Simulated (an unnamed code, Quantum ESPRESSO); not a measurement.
# Mode couplings of AlNi in the L11 ordering in a second program, part 2 of 3

Each step names its level of theory.

So far. Step 2 (Tight relaxation): The largest force is now zero by symmetry and the largest stress component 8.2e-5 GPa. Step 3 (Ground state with pw.x): With these potentials, mesh and smearing the cell is at 0.096 GPa. The relaxed cell has a = 2.672, c = 11.454 Å (conventional setting).

The structure was built from a prototype and need not be the compound's stable phase.

**4. Phonons and couplings with ph.x: Methfessel–Paxton smearing of 0.2 eV**

Level of this step: DFT LDA, scalar-relativistic, plane waves, GBRV ultrasoft pseudopotentials (Quantum ESPRESSO).

ph.x gives each mode's frequency and linewidth; λ of a mode follows from Gaussian double-delta sums over the k mesh, here at four widths.

ph.in

```
phonons and couplings
&INPUTPH
  prefix          = 'x'
  outdir          = './tmp'
  tr2_ph          = 1.0d-15
  fildyn          = 'x.dyn'
  fildvscf        = 'dvscf'
  ldisp           = .true.
  nq1             = 2
  nq2             = 2
  nq3             = 2
  electron_phonon = 'simple'
  el_ph_ngauss    = 0
  el_ph_sigma     = 0.00734986
  el_ph_nsigma    = 4
  alpha_mix(1)    = 0.5
  amass(1)        = 26.9815
  amass(2)        = 58.6934
/
```

On the command line:

```console
> OMP_NUM_THREADS=1 mpirun -n 4 ph.x -nk 4 -in ph.in > ph.x.log
```

What it wrote:

```text
[banner, memory and clock lines left out]
Program PHONON v.7.5

     ./tmp/x.save/

     IMPORTANT: XC functional enforced from input :
     Exchange-correlation= PZ
                           (   1   1   0   0   0   0   0)
     Any further DFT definition will be discarded
     Please, verify this is what you really want

     G-vector sticks info

     Check: negative core charge=   -0.000006
     Reading collected, re-writing distributed wavefunctions in ./tmp/

     Dynamical matrices for ( 2, 2, 2)  uniform grid of q-points
     (   4 q-points):
       N         xq(1)         xq(2)         xq(3)
       1   0.000000000   0.000000000   0.000000000
       2   0.259434652   0.259434652  -0.830222386
       3   0.518869304  -0.570787735  -0.570787735
       4  -0.311353083  -0.311353083  -0.311353083

     Number and degeneracy of irreps per q-point
       N         xq(1)         xq(2)         xq(3)   N irreps
       1   0.000000000   0.000000000   0.000000000       4
        1   1   2   2
       2   0.259434652   0.259434652  -0.830222386       6
     No degeneracy
       3   0.518869304  -0.570787735  -0.570787735       6
     No degeneracy
       4  -0.311353083  -0.311353083  -0.311353083       4
        1   2   1   2

     Saving dvscf to file. Distribute only q points, not irreducible representations.

     Calculation of q =    0.0000000   0.0000000   0.0000000

     phonons and couplings

     bravais-lattice index     =            0
     lattice parameter (alat)  =       7.7816  a.u.
     unit-cell volume          =     159.3273 (a.u.)^3
     number of atoms/cell      =            2
     number of atomic types    =            2
     kinetic-energy cut-off    =      52.0000  Ry
     charge density cut-off    =     416.0000  Ry
     convergence threshold     =      1.0E-15
     beta                      =       0.5000
     number of iterations used =            4
     Exchange-correlation= PZ
                           (   1   1   0   0   0   0   0)

     celldm(1)=    7.78164  celldm(2)=    0.00000  celldm(3)=    0.00000
     celldm(4)=    0.00000  celldm(5)=    0.00000  celldm(6)=    0.00000

     crystal axes: (cart. coord. in units of alat)
               a(1) = (  0.8412  0.3823  0.3823 )
               a(2) = (  0.3823  0.8412  0.3823 )
               a(3) = (  0.3823  0.3823  0.8412 )

     reciprocal axes: (cart. coord. in units 2 pi/alat)
               b(1) = (  1.6604 -0.5189 -0.5189 )
               b(2) = ( -0.5189  1.6604 -0.5189 )
               b(3) = ( -0.5189 -0.5189  1.6604 )

     Atoms inside the unit cell:

     Cartesian axes

     site n.  atom      mass           positions (alat units)
        1  Al     26.9815   tau(    1) = (    0.00000    0.00000    0.00000  )
        2  Ni     58.6934   tau(    2) = (    0.80295    0.80295    0.80295  )

     Computing dynamical matrix for
                    q = (   0.0000000   0.0000000   0.0000000 )

     13 Sym.Ops. (with q -> -q+G )

     G cutoff =  638.0807  (  22943 G-vectors)     FFT grid: ( 54, 54, 54)
     G cutoff =  319.0403  (   8067 G-vectors)  smooth grid: ( 36, 36, 36)

     number of k points=   116  Methfessel-Paxton smearing, width (Ry)=  0.0147

     PseudoPot. # 1 for Al read from file:
     ./pseudo/Al.upf
     Pseudo is Ultrasoft + core correction, Zval =  3.0
     Using radial grid of  893 points,  3 beta functions with:
                l(1) =   0
                l(2) =   1
                l(3) =   2
     Q(r) pseudized with  8 coefficients,  rinner =    0.900   0.900   0.900
                                                       0.900   0.900

     PseudoPot. # 2 for Ni read from file:
     ./pseudo/Ni.upf
     Pseudo is Ultrasoft + core correction, Zval = 18.0
     Using radial grid of  865 points,  6 beta functions with:
                l(1) =   0
                l(2) =   0
                l(3) =   1
                l(4) =   1
                l(5) =   2
                l(6) =   2
     Q(r) pseudized with 10 coefficients,  rinner =    0.980   0.980   0.980
                                                       0.980   0.980

     Mode symmetry, D_3d (-3m)  point group:

     Atomic displacements:
     There are    4 irreducible representations

     Representation     1      1 modes -  To be done

     Representation     2      1 modes -  To be done

     Representation     3      2 modes -  To be done

     Representation     4      2 modes -  To be done

     Alpha used in Ewald sum =   2.8000

     Representation #   1 mode #   1

     Self-consistent Calculation

     Pert. #  1: Fermi energy shift (Ry) =     2.7573E-25    -2.5077E-37

      thresh= 1.000E-02 alpha_mix =  0.500 |ddv_scf|^2 =  5.521E-07

     Pert. #  1: Fermi energy shift (Ry) =     0.0000E+00    -1.2245E-40

      thresh= 7.430E-05 alpha_mix =  0.500 |ddv_scf|^2 =  4.241E-08

     Pert. #  1: Fermi energy shift (Ry) =     6.8932E-26    -2.4489E-40

      thresh= 2.059E-05 alpha_mix =  0.500 |ddv_scf|^2 =  3.544E-09

     Pert. #  1: Fermi energy shift (Ry) =     0.0000E+00     2.9894E-44

      thresh= 5.953E-06 alpha_mix =  0.500 |ddv_scf|^2 =  4.497E-12

     Pert. #  1: Fermi energy shift (Ry) =     0.0000E+00     3.8265E-42

      thresh= 2.121E-07 alpha_mix =  0.500 |ddv_scf|^2 =  1.522E-13

     Pert. #  1: Fermi energy shift (Ry) =    -4.3082E-27     1.9132E-42

      thresh= 3.902E-08 alpha_mix =  0.500 |ddv_scf|^2 =  4.313E-15

     Pert. #  1: Fermi energy shift (Ry) =    -4.3082E-27     1.9132E-42

      thresh= 6.567E-09 alpha_mix =  0.500 |ddv_scf|^2 =  3.475E-17

     End of self-consistent calculation

     Convergence has been achieved

     Representation #   2 mode #   2

     Self-consistent Calculation

     Pert. #  1: Fermi energy shift (Ry) =     0.0000E+00     0.0000E+00

      thresh= 1.000E-02 alpha_mix =  0.500 |ddv_scf|^2 =  1.619E-04

     Pert. #  1: Fermi energy shift (Ry) =     0.0000E+00     0.0000E+00

      thresh= 1.272E-03 alpha_mix =  0.500 |ddv_scf|^2 =  9.626E-06

     Pert. #  1: Fermi energy shift (Ry) =     0.0000E+00     0.0000E+00

      thresh= 3.103E-04 alpha_mix =  0.500 |ddv_scf|^2 =  3.677E-07

     Pert. #  1: Fermi energy shift (Ry) =     0.0000E+00     0.0000E+00

      thresh= 6.064E-05 alpha_mix =  0.500 |ddv_scf|^2 =  8.496E-10

     Pert. #  1: Fermi energy shift (Ry) =     0.0000E+00     0.0000E+00

      thresh= 2.915E-06 alpha_mix =  0.500 |ddv_scf|^2 =  1.882E-11

     Pert. #  1: Fermi energy shift (Ry) =     0.0000E+00     0.0000E+00

      thresh= 4.339E-07 alpha_mix =  0.500 |ddv_scf|^2 =  1.842E-12

     Pert. #  1: Fermi energy shift (Ry) =     0.0000E+00     0.0000E+00

      thresh= 1.357E-07 alpha_mix =  0.500 |ddv_scf|^2 =  9.485E-15

[...]
0.900   0.900

     PseudoPot. # 2 for Ni read from file:
     ./pseudo/Ni.upf
     Pseudo is Ultrasoft + core correction, Zval = 18.0
     Using radial grid of  865 points,  6 beta functions with:
[...]
Q(r) pseudized with 10 coefficients,  rinner =    0.980   0.980   0.980
                                                       0.980   0.980

     atomic species   valence    mass     pseudopotential
     Al                3.00    26.98150     Al( 1.00)
     Ni               18.00    58.69340     Ni( 1.00)

     12 Sym. Ops., with inversion, found

   Cartesian axes

     site n.     atom                  positions (alat units)
         1        Al     tau(   1) = (   0.0000000   0.0000000   0.0000000  )
         2        Ni     tau(   2) = (   0.8029469   0.8029469   0.8029469  )

     number of k points=   232  Methfessel-Paxton smearing, width (Ry)=  0.0147

     Number of k-points >= 100: set verbosity='high' to print them.

     Dense  grid:    22943 G-vectors     FFT dimensions: (  54,  54,  54)

     Smooth grid:     8067 G-vectors     FFT dimensions: (  36,  36,  36)

     Check: negative core charge=   -0.000006

     The potential is recalculated from file :
     ./tmp/_ph0/x.q_4/x.save/charge-density

     Starting wfcs are   17 atomic +    3 random wfcs

     Band Structure Calculation
     Davidson diagonalization with overlap

     ethr =  4.76E-11,  avg # of iterations = 14.1

     End of band structure calculation

     Number of k-points >= 100: set verbosity='high' to print the bands.

     the Fermi energy is    13.5610 ev

     Writing config to output data dir ./tmp/_ph0/x.q_4/x.save/ :
     XML data file

     phonons and couplings

     bravais-lattice index     =            0
     lattice parameter (alat)  =       7.7816  a.u.
     unit-cell volume          =     159.3273 (a.u.)^3
     number of atoms/cell      =            2
     number of atomic types    =            2
     kinetic-energy cut-off    =      52.0000  Ry
     charge density cut-off    =     416.0000  Ry
     convergence threshold     =      1.0E-15
     beta                      =       0.5000
     number of iterations used =            4
     Exchange-correlation= PZ
                           (   1   1   0   0   0   0   0)

     celldm(1)=    7.78164  celldm(2)=    0.00000  celldm(3)=    0.00000
     celldm(4)=    0.00000  celldm(5)=    0.00000  celldm(6)=    0.00000

     crystal axes: (cart. coord. in units of alat)
               a(1) = (  0.8412  0.3823  0.3823 )
               a(2) = (  0.3823  0.8412  0.3823 )
               a(3) = (  0.3823  0.3823  0.8412 )

     reciprocal axes: (cart. coord. in units 2 pi/alat)
               b(1) = (  1.6604 -0.5189 -0.5189 )
               b(2) = ( -0.5189  1.6604 -0.5189 )
               b(3) = ( -0.5189 -0.5189  1.6604 )

     Atoms inside the unit cell:

     Cartesian axes

     site n.  atom      mass           positions (alat units)
        1  Al     26.9815   tau(    1) = (    0.00000    0.00000    0.00000  )
        2  Ni     58.6934   tau(    2) = (    0.80295    0.80295    0.80295  )

     Computing dynamical matrix for
                    q = (  -0.3113531  -0.3113531  -0.3113531 )

     13 Sym.Ops. (with q -> -q+G )

     G cutoff =  638.0807  (  22943 G-vectors)     FFT grid: ( 54, 54, 54)
     G cutoff =  319.0403  (   8067 G-vectors)  smooth grid: ( 36, 36, 36)

     number of k points=   232  Methfessel-Paxton smearing, width (Ry)=  0.0147

     PseudoPot. # 1 for Al read from file:
     ./pseudo/Al.upf
     Pseudo is Ultrasoft + core correction, Zval =  3.0
     Using radial grid of  893 points,  3 beta functions with:
[...]
l(2) =   1
                l(3) =   2
     Q(r) pseudized with  8 coefficients,  rinner =    0.900   0.900   0.900
                                                       0.900   0.900

     PseudoPot. # 2 for Ni read from file:
     ./pseudo/Ni.upf
     Pseudo is Ultrasoft + core correction, Zval = 18.0
     Using radial grid of  865 points,  6 beta functions with:
                l(1) =   0
                l(2) =   0
                l(3) =   1
                l(4) =   1
                l(5) =   2
                l(6) =   2
     Q(r) pseudized with 10 coefficients,  rinner =    0.980   0.980   0.980
                                                       0.980   0.980

     Mode symmetry, D_3d (-3m)  point group:

     Atomic displacements:
     There are    4 irreducible representations

     Representation     1      1 modes -  To be done

     Representation     2      2 modes -  To be done

     Representation     3      1 modes -  To be done

     Representation     4      2 modes -  To be done

     Alpha used in Ewald sum =   2.8000

     Representation #   1 mode #   1

     Self-consistent Calculation

[...]
End of self-consistent calculation

     Convergence has been achieved

     Representation #   2 modes #   2   3

     Self-consistent Calculation

[...]
End of self-consistent calculation

     Convergence has been achieved

     Representation #   3 mode #   4

     Self-consistent Calculation

[...]
thresh= 3.501E-08 alpha_mix =  0.500 |ddv_scf|^2 =  9.313E-15

      thresh= 9.651E-09 alpha_mix =  0.500 |ddv_scf|^2 =  8.720E-17

     End of self-consistent calculation

     Convergence has been achieved

     Representation #   4 modes #   5   6

     Self-consistent Calculation

      thresh= 1.000E-02 alpha_mix =  0.500 |ddv_scf|^2 =  1.328E-08

      thresh= 1.152E-05 alpha_mix =  0.500 |ddv_scf|^2 =  2.780E-09

      thresh= 5.273E-06 alpha_mix =  0.500 |ddv_scf|^2 =  7.204E-12

      thresh= 2.684E-07 alpha_mix =  0.500 |ddv_scf|^2 =  4.942E-14

      thresh= 2.223E-08 alpha_mix =  0.500 |ddv_scf|^2 =  6.140E-15

      thresh= 7.836E-09 alpha_mix =  0.500 |ddv_scf|^2 =  2.600E-17

     End of self-consistent calculation

     Convergence has been achieved

     Number of q in the star =    1
     List of q in the star:
          1  -0.311353083  -0.311353083  -0.311353083

     Diagonalizing the dynamical matrix

     q = (   -0.311353083  -0.311353083  -0.311353083 )

 **************************************************************************
     freq (    1) =       3.097879 [THz] =     103.334120 [cm-1]
     freq (    2) =       3.097879 [THz] =     103.334120 [cm-1]
     freq (    3) =       5.417342 [THz] =     180.703080 [cm-1]
     freq (    4) =       5.417342 [THz] =     180.703080 [cm-1]
     freq (    5) =       6.772687 [THz] =     225.912516 [cm-1]
     freq (    6) =      10.544016 [THz] =     351.710526 [cm-1]
 **************************************************************************

     Mode symmetry, D_3d (-3m)  point group:

     freq (   1-   2) =        103.3  [cm-1]   --> E_g  L_3
     freq (   3-   4) =        180.7  [cm-1]   --> E_u  L_3'
     freq (   5-   5) =        225.9  [cm-1]   --> A_1g L_1
     freq (   6-   6) =        351.7  [cm-1]   --> A_2u L_2'

     Gaussian Broadening:   0.007 Ry, ngauss=   0
     DOS =  3.819242 states/spin/Ry/Unit Cell at Ef= 13.560214 eV
     double delta at Ef = 20.575474
[...]
Gaussian Broadening:   0.015 Ry, ngauss=   0
     DOS =  4.623561 states/spin/Ry/Unit Cell at Ef= 13.548580 eV
     double delta at Ef = 63.635010
[...]
Gaussian Broadening:   0.022 Ry, ngauss=   0
     DOS =  5.404087 states/spin/Ry/Unit Cell at Ef= 13.545107 eV
     double delta at Ef = 91.760351
[...]
lambda(    5)=  0.0113   gamma=    2.67 GHz
     lambda(    6)=  0.0289   gamma=   16.56 GHz

     Gaussian Broadening:   0.029 Ry, ngauss=   0
     DOS =  6.009703 states/spin/Ry/Unit Cell at Ef= 13.554524 eV
     double delta at Ef =105.014979
     lambda(    1)=  0.2603   gamma=   14.34 GHz
     lambda(    2)=  0.2603   gamma=   14.34 GHz
     lambda(    3)=  0.0038   gamma=    0.64 GHz
     lambda(    4)=  0.0038   gamma=    0.64 GHz
     lambda(    5)=  0.0131   gamma=    3.46 GHz
     lambda(    6)=  0.0415   gamma=   26.50 GHz
```

This step gave:

```yaml
highest_frequency_solved_or_plainly_interpolated: 426.1 cm⁻¹
omega_log_against_width: 16.24, 17.06, 18.84, 19.51 meV, at widths 0.1 to 0.4 eV
```

As ph.x prints them, no sum rule imposed; at the zone centre the sum is no linewidth. Double-delta sums:

```tsv
q1	q2	q3	star	mode	omega (meV)	lambda_q, sigma 0.1 eV	lambda_q, sigma 0.2 eV	lambda_q, sigma 0.3 eV	lambda_q, sigma 0.4 eV	half width at sigma 0.2 (meV)
0	0	0	1	1	-0.4323	0	0	0	0	0
0	0	0	1	2	-0.4323	0	0	0	0	0
0	0	0	1	3	-0.1939	0	0	0	0	8.27e-5
0	0	0	1	4	25.22	4.00e-4	0.0121	0.0141	0.0131	0.00823
0	0	0	1	5	25.22	4.00e-4	0.0121	0.0141	0.0131	0.00823
0	0	0	1	6	45.47	0	1.00e-4	3.00e-4	5.00e-4	2.89e-4
0	0	0.5	3	1	18.57	0.0175	0.0322	0.0453	0.0582	0.01187
0	0	0.5	3	2	24.26	0.0079	0.026	0.0413	0.049	0.01634
0	0	0.5	3	3	27.06	0.0011	0.0051	0.009	0.0106	0.004012
0	0	0.5	3	4	33.87	9.00e-4	0.0023	0.0028	0.0028	0.002812
0	0	0.5	3	5	37.36	0.0051	0.0089	0.0103	0.0113	0.01319
0	0	0.5	3	6	51.55	0.009	0.0289	0.0505	0.0546	0.08197
0	0.5	0.5	3	1	16	0	0.0149	0.0615	0.0768	0.004053
0	0.5	0.5	3	2	16.91	0.1978	0.1043	0.0819	0.0718	0.03184
0	0.5	0.5	3	3	25.75	0	0.0053	0.0156	0.0215	0.003763
0	0.5	0.5	3	4	34.59	3.00e-4	8.00e-4	0.001	0.0013	0.001075
0	0.5	0.5	3	5	40.66	0	0.0014	0.003	0.004	0.002481
0	0.5	0.5	3	6	52.83	0	7.00e-4	0.0017	0.0026	0.002233
0.5	0.5	0.5	1	1	12.81	0.1947	0.3265	0.285	0.2603	0.0572
0.5	0.5	0.5	1	2	12.81	0.1947	0.3265	0.285	0.2603	0.0572
0.5	0.5	0.5	1	3	22.4	7.00e-4	0.0024	0.0034	0.0038	0.001282
0.5	0.5	0.5	1	4	22.4	7.00e-4	0.0024	0.0034	0.0038	0.001282
0.5	0.5	0.5	1	5	28.01	0.0053	0.0104	0.0113	0.0131	0.008726
0.5	0.5	0.5	1	6	43.61	3.00e-4	0.0079	0.0289	0.0415	0.01609
```

Mean over the q mesh without its centre; few wavevectors enter, so none of the widths can be taken as converged. Table of coupling constant λ, lambda by Gaussian width:

```tsv
Gaussian width (eV)	coupling constant λ, lambda
0.100	0.159
0.200	0.196
0.300	0.227
0.400	0.239
```

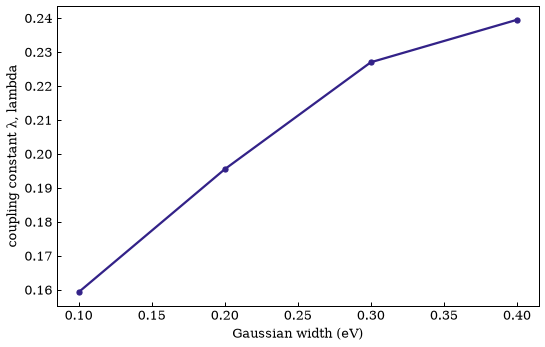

Coupling constant λ, lambda against Gaussian width.

λ runs from 0.159 at 0.1 eV to 0.239 at 0.4 eV.

(Part 2 of 3 ends here.)

[Logs are printed without paths, hosts, clocks, repeated set-up lines and the standing remarks that a program may print on its own settings, such as how far it seeks lower states.]

[Hosts, paths, dates, database ids (printed as entryN), source tags and the programs' standing remarks are cut or masked in the printed files.]
